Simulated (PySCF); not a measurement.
```xyz
5
charge -1, multiplicity 1
F    -0.4499    0.0983    0.4554
B    -0.3848   -0.5282   -0.8372
F    -0.2555   -1.8809   -0.5699
F    -1.4937   -0.3669   -1.7485
F     0.6683    0.1699   -1.4911
```

Geometry: a frame of a GFN2-xTB molecular-dynamics simulation, not a minimum.

What structure does this define?

The species is BF4(-). As SMILES it reads `F[B-](F)(F)F`. Coordination: 1 B tetrahedral.

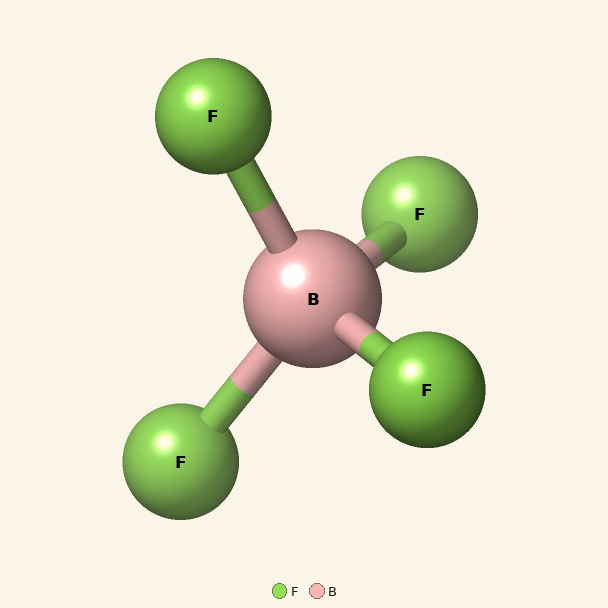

Cost: the TDDFT PBE0/def2-SVPD run behind this (5 atoms in its input) took 4.1 s of wall time on one thread of Arm Neoverse V1, with a peak memory of 0.46 GiB. The host was shared, so the time is rough.
